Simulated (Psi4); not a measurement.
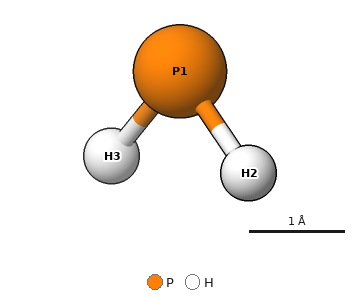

The input geometry (ball-and-stick view, seen at an oblique angle; atoms are numbered from 1 in the order of the input). Bond lengths as drawn: H–P 1.42 Å.

Run report: PH₂, geometry relaxation (part 1 of 2)

- system: PH₂, multiplicity 2
- method: HF/def2-SVP, UHF (Psi4 1.11)

Input file (input.inp):
```
memory 1600 MB

molecule molecule1 {
  0 2
  P
  H 1 1.422006
  H 1 1.422008 2 91.9723
  symmetry c1
}

set {
  reference uhf
  geom_maxiter 50
}

e, wfn = optimize("scf/def2-SVP", return_wfn=True)
print_variables()
```

Run on 1 thread of AMD EPYC (Zen 3), 176 GiB of memory available, shared host.

Launch command:
```bash
psi4 -n 1 input.inp input.out
```

The program's output:
```
Psi4 1.11 release

gradient() will perform analytic gradient computation.

   => Loading Basis Set <=

    Name: DEF2-SVP
    Role: ORBITAL
    Keyword: BASIS

         ---------------------------------------------------------
                                   SCF
                              UHF Reference
                        1 Threads,   1525 MiB Core
         ---------------------------------------------------------

  ==> Geometry <==

    Molecular point group: c1
    Full point group: Cs

    Geometry (in Angstrom), charge = 0, multiplicity = 2:

       Center              X                  Y                   Z               Mass
    ------------   -----------------  -----------------  -----------------  -----------------
         P            0.043416543509     0.041947094504     0.000000000000    30.973761998420
         H            0.043416543509    -1.380058905496     0.000000000000     1.007825032230
         H           -1.377749034213     0.090887392443     0.000000000000     1.007825032230

  Running in c1 symmetry.

  Rotational constants: A =      9.12428  B =      7.99673  C =      4.26169 [cm^-1]
  Rotational constants: A = 273539.02620  B = 239735.98148  C = 127762.20532 [MHz]
  Nuclear repulsion =   11.422745217649455

  Charge       = 0
  Multiplicity = 2
  Electrons    = 17
  Nalpha       = 9
  Nbeta        = 8

  ==> Algorithm <==

  SCF Algorithm Type is DF.
  DIIS enabled.
  MOM disabled.
  Fractional occupation disabled.
  Guess Type is SAD.
  Energy threshold   = 1.00e-08
  Density threshold  = 1.00e-08
  Integral threshold = 1.00e-12

  ==> Primary Basis <==

  Basis Set: DEF2-SVP
    Blend: DEF2-SVP
    Number of shells: 14
    Number of basis functions: 28
    Number of Cartesian functions: 29
    Spherical Harmonics?: true
    Max angular momentum: 2

   => Loading Basis Set <=

    Name: (DEF2-SVP AUX)
    Role: JKFIT
    Keyword: DF_BASIS_SCF

  ==> Integral Setup <==

  DFHelper Memory: AOs need 0.001 GiB; user supplied 1.118 GiB.
  SCF_SUBTYPE=INCORE selected. In-core MEM_DF algorithm will be used.
  Using in-core AOs.

  ==> MemDFJK: Density-Fitted J/K Matrices <==

    J tasked:                   Yes
    K tasked:                   Yes
    wK tasked:                   No
    Memory [MiB]:              1144
    Algorithm:                 Core
    Schwarz Cutoff:           1E-12
    Mask sparsity (%):       0.0000
    Fitting Condition:        1E-10

   => Auxiliary Basis Set <=

  Basis Set: (DEF2-SVP AUX)
    Blend: DEF2-UNIVERSAL-JKFIT
    Number of shells: 50
    Number of basis functions: 164
    Number of Cartesian functions: 195
    Spherical Harmonics?: true
    Max angular momentum: 4

  Minimum eigenvalue in the overlap matrix is 2.9405550613E-02.
  Reciprocal condition number of the overlap matrix is 8.1082255027E-03.
    Using symmetric orthogonalization.

  ==> Pre-Iterations <==

  SCF Guess: Superposition of Atomic Densities via on-the-fly atomic UHF (no occupation information).

   -------------------------
    Irrep   Nso     Nmo
   -------------------------
     A         28      28
   -------------------------
    Total      28      28
   -------------------------

  ==> Iterations <==

                           Total Energy        Delta E     RMS |[F,P]|

   @DF-UHF iter SAD:  -341.27541669805851   -3.41275e+02   0.00000e+00
   @DF-UHF iter   1:  -341.74398199945773   -4.68565e-01   4.59931e-03 ADIIS/DIIS
   @DF-UHF iter   2:  -341.76151560490587   -1.75336e-02   1.42531e-03 ADIIS/DIIS
   @DF-UHF iter   3:  -341.76329867338643   -1.78307e-03   4.88875e-04 ADIIS/DIIS
   @DF-UHF iter   4:  -341.76359374003027   -2.95067e-04   1.20120e-04 ADIIS/DIIS
   @DF-UHF iter   5:  -341.76361307625757   -1.93362e-05   3.83982e-05 DIIS
   @DF-UHF iter   6:  -341.76361537430546   -2.29805e-06   1.52779e-05 DIIS
   @DF-UHF iter   7:  -341.76361584866669   -4.74361e-07   6.54377e-06 DIIS
   @DF-UHF iter   8:  -341.76361596460646   -1.15940e-07   2.33314e-06 DIIS
   @DF-UHF iter   9:  -341.76361597890246   -1.42960e-08   3.94045e-07 DIIS
   @DF-UHF iter  10:  -341.76361597915638   -2.53920e-10   7.38194e-08 DIIS
   @DF-UHF iter  11:  -341.76361597916468   -8.29914e-12   2.06168e-08 DIIS
   @DF-UHF iter  12:  -341.76361597916497   -2.84217e-13   3.42618e-09 DIIS
  Energy and wave function converged.

  ==> Post-Iterations <==

   @Spin Contamination Metric:   1.321648019E-02
   @S^2 Expected:                7.500000000E-01
   @S^2 Observed:                7.632164802E-01
   @S   Expected:                5.000000000E-01
   @S   Observed:                5.000000000E-01

    Orbital Energies [Eh]
    ---------------------

    Alpha Occupied:

       1A    -79.927433     2A     -7.498151     3A     -5.407273
       4A     -5.393779     5A     -5.391997     6A     -0.852802
       7A     -0.521190     8A     -0.426595     9A     -0.374901

    Alpha Virtual:

      10A      0.174715    11A      0.186288    12A      0.430444
      13A      0.480259    14A      0.549177    15A      0.716983
      16A      0.717048    17A      0.726088    18A      0.732536
      19A      0.853795    20A      0.868674    21A      1.035122
      22A      1.210121    23A      1.730723    24A      1.764805
      25A      1.857596    26A      1.941763    27A      2.413977
      28A      2.475385

    Beta Occupied:

       1A    -79.920385     2A     -7.489918     3A     -5.388939
       4A     -5.388481     5A     -5.375440     6A     -0.783425
       7A     -0.515696     8A     -0.402835

    Beta Virtual:

       9A      0.053451    10A      0.183561    11A      0.206185
      12A      0.464605    13A      0.481580    14A      0.589926
      15A      0.735279    16A      0.794750    17A      0.797775
      18A      0.815266    19A      0.861771    20A      0.876533
      21A      1.080678    22A      1.213944    23A      1.727509
      24A      1.771430    25A      1.865050    26A      1.940308
      27A      2.416624    28A      2.478308

    Final Occupation by Irrep:
              A
    DOCC [     8 ]
    SOCC [     1 ]
    NA   [     9 ]
    NB   [     8 ]

  @DF-UHF Final Energy:  -341.76361597916497

   => Energetics <=

    Nuclear Repulsion Energy =             11.4227452176494548
    One-Electron Energy =                -495.3134841906203292
    Two-Electron Energy =                 142.1271229938059548
    Total Energy =                       -341.7636159791649106

  UHF NO Occupations:
  HONO-2 :    7  A 1.9993337
  HONO-1 :    8  A 1.9942230
  HONO-0 :    9  A 1.0000000
  LUNO+0 :   10  A 0.0057770
  LUNO+1 :   11  A 0.0006663
  LUNO+2 :   12  A 0.0001810
  LUNO+3 :   13  A 0.0000009

Computation Completed

Properties will be evaluated at   0.000000,   0.000000,   0.000000 [a0]

Properties computed using the SCF density matrix

 Multipole Moments:

 ------------------------------------------------------------------------------------
     Multipole            Electronic (a.u.)      Nuclear  (a.u.)        Total (a.u.)
 ------------------------------------------------------------------------------------

 L = 1.  Multiply by 2.5417464519 to convert [e a0] to [Debye]
 Dipole X            :          1.0683598           -1.2908423           -0.2224826
 Dipole Y            :          1.0321990           -1.2471533           -0.2149542
 Dipole Z            :          0.0000000            0.0000000            0.0000000
 Magnitude           :                                                    0.3093603

 ------------------------------------------------------------------------------------

	total time  =          1 seconds =       0.02 minutes

         ------------------------------------------------------------
                                   SCF GRAD
         ------------------------------------------------------------

  ==> Geometry <==

    Molecular point group: c1
    Full point group: Cs

    Geometry (in Angstrom), charge = 0, multiplicity = 2:

       Center              X                  Y                   Z               Mass
    ------------   -----------------  -----------------  -----------------  -----------------
         P            0.043416543509     0.041947094504     0.000000000000    30.973761998420
         H            0.043416543509    -1.380058905496     0.000000000000     1.007825032230
         H           -1.377749034213     0.090887392443     0.000000000000     1.007825032230

  Nuclear repulsion =   11.422745217649455

  ==> Basis Set <==

  Basis Set: DEF2-SVP
    Blend: DEF2-SVP
    Number of shells: 14
    Number of basis functions: 28
    Number of Cartesian functions: 29
    Spherical Harmonics?: true
    Max angular momentum: 2

  ==> DFJKGrad: Density-Fitted SCF Gradients <==

    Gradient:                    1
    J tasked:                  Yes
    K tasked:                  Yes
    wK tasked:                  No
    Integrals threads:           1
    Memory [MiB]:             1144
    Schwarz Cutoff:          1E-12
    Fitting Condition:       1E-10

   => Auxiliary Basis Set <=

  Basis Set: (DEF2-SVP AUX)
    Blend: DEF2-UNIVERSAL-JKFIT
    Number of shells: 50
    Number of basis functions: 164
    Number of Cartesian functions: 195
    Spherical Harmonics?: true
    Max angular momentum: 4

  -Total Gradient:
     Atom            X                  Y                   Z
    ------   -----------------  -----------------  -----------------
       1        0.004178936177     0.004036640669     0.000000000000
       2       -0.001932314908    -0.002180549351     0.000000000000
       3       -0.002246621269    -0.001856091319    -0.000000000000

	total time  =          0 seconds =       0.00 minutes

    			-----------------------------------------

    			 OPTKING 3.0: for geometry optimizations

    			        with contributions from

    			-----------------------------------------

	                            ===> Fragment 1 <==

	 Z (Atomic Numbers)          Masses                          Geom
	      15.000000            30.973762          0.08204538  0.07926852  0.00000000
	       1.000000             1.007825          0.08204538 -2.60793337  0.00000000
	       1.000000             1.007825         -2.60356834  0.17175228  0.00000000

	 - Coordinate -           - BOHR/RAD -       - ANG/DEG -
	 R(1,2)           =         2.687202           1.422006
	 R(1,3)           =         2.687206           1.422008
	 B(2,1,3)         =         1.605219          91.972300

	        --- Internal Coordinate Step in ANG or DEG, aJ/ANG or AJ/DEG ---
	-------------------------------------------------------------------------------
	           Coordinate      Previous         Force          Change          New
	           ----------      --------        ------          ------        ------
	               R(1,2)       1.42201       -0.01796       -0.00554       1.41647
	               R(1,3)       1.42201       -0.01797       -0.00554       1.41647
	             B(2,1,3)      91.97230        0.00040        1.85695      93.82925
	-------------------------------------------------------------------------------

	                                 ==> Convergence Check <==

	Measures of convergence in internal coordinates in au.

	Criteria marked as inactive (o), active & met (*), and active & unmet ( ).

	----------------------------------------------------------------------------------------------~
	   Step    Total Energy     Delta E     Max Force     RMS Force      Max Disp      RMS Disp   ~
	----------------------------------------------------------------------------------------------~
	  Convergence Criteria     1.00e-06 *    3.00e-04 *             o    1.20e-03 *             o~
	----------------------------------------------------------------------------------------------~
	     1    -341.76361598   -3.42e+02      5.19e-03      3.49e-03 o    3.24e-02      2.06e-02 o  ~
	----------------------------------------------------------------------------------------------

Next Geometry in Ang
	Fragment 1 (Ang)

	    P   0.0335944765   0.0324585353   0.0000000000
	    H   0.0565478250  -1.3838233517   0.0000000000
	    H  -1.3810582487   0.1041403979   0.0000000000

    Structure for next step:
    Molecular point group: c1
    Full point group: Cs

    Geometry (in Angstrom), charge = 0, multiplicity = 2:

    P
    H             1    1.416468
    H             1    1.416468      2   93.829251

gradient() will perform analytic gradient computation.

  ==> Geometry <==

    Molecular point group: c1
    Full point group: Cs

    Geometry (in Angstrom), charge = 0, multiplicity = 2:

       Center              X                  Y                   Z               Mass
    ------------   -----------------  -----------------  -----------------  -----------------
         P            0.043176415357     0.040383113646     0.000000000000    30.973761998420
         H            0.043176415357    -1.376084760967     0.000000000000     1.007825032230
         H           -1.370128981955     0.134979498823     0.000000000000     1.007825032230

  Running in c1 symmetry.

  Rotational constants: A =      9.51472  B =      7.81487  C =      4.29071 [cm^-1]
  Rotational constants: A = 285244.17452  B = 234283.90711  C = 128632.35319 [MHz]
  Nuclear repulsion =   11.463444334705448

  Charge       = 0
  Multiplicity = 2
  Electrons    = 17
  Nalpha       = 9
  Nbeta        = 8

  ==> Algorithm <==

  SCF Algorithm Type is DF.
  DIIS enabled.
  MOM disabled.
  Fractional occupation disabled.
  Guess Type is READ.
  Energy threshold   = 1.00e-08
  Density threshold  = 1.00e-08
  Integral threshold = 1.00e-12

   => Loading Basis Set <=

    Name: DEF2-SVP
    Role: ORBITAL
    Keyword: BASIS

  Reading orbitals from file scr/input.molecule1.1058845.180.npy, no projection.

   => Auxiliary Basis Set <=

  Basis Set: (DEF2-SVP AUX)
    Blend: DEF2-UNIVERSAL-JKFIT
    Number of shells: 50
    Number of basis functions: 164
    Number of Cartesian functions: 195
    Spherical Harmonics?: true
    Max angular momentum: 4

  Minimum eigenvalue in the overlap matrix is 2.9261499591E-02.
  Reciprocal condition number of the overlap matrix is 8.0830020971E-03.
    Using symmetric orthogonalization.

  ==> Pre-Iterations <==

  SCF Guess: Orbitals guess was supplied from a previous computation.

   -------------------------------------------------------
    Irrep   Nso     Nmo     Nalpha   Nbeta   Ndocc  Nsocc
   -------------------------------------------------------
     A         28      28       9       8       8       1
   -------------------------------------------------------
    Total      28      28       9       8       8       1
   -------------------------------------------------------

  ==> Iterations <==

                           Total Energy        Delta E     RMS |[F,P]|

   @DF-UHF iter   0:  -341.76766894395161   -3.41768e+02   6.39785e-04
   @DF-UHF iter   1:  -341.76369461073352    3.97433e-03   9.97326e-05 DIIS
   @DF-UHF iter   2:  -341.76370424100162   -9.63027e-06   3.33811e-05 DIIS
   @DF-UHF iter   3:  -341.76370579833963   -1.55734e-06   1.05543e-05 DIIS
   @DF-UHF iter   4:  -341.76370598701129   -1.88672e-07   2.36574e-06 DIIS
   @DF-UHF iter   5:  -341.76370599799310   -1.09818e-08   1.20791e-06 DIIS
   @DF-UHF iter   6:  -341.76370600242080   -4.42770e-09   5.47239e-07 DIIS
   @DF-UHF iter   7:  -341.76370600345518   -1.03438e-09   2.30422e-07 DIIS
   @DF-UHF iter   8:  -341.76370600362259   -1.67404e-10   8.60523e-08 DIIS
   @DF-UHF iter   9:  -341.76370600364100   -1.84173e-11   2.64437e-08 DIIS
   @DF-UHF iter  10:  -341.76370600364282   -1.81899e-12   8.46584e-09 DIIS
  Energy and wave function converged.

  ==> Post-Iterations <==
```

Time and hardware: the Psi4 run behind this (3 atoms in its input) took 6 s of wall time on one thread of AMD EPYC 7R43 (Zen 3). The machine was shared with other jobs.
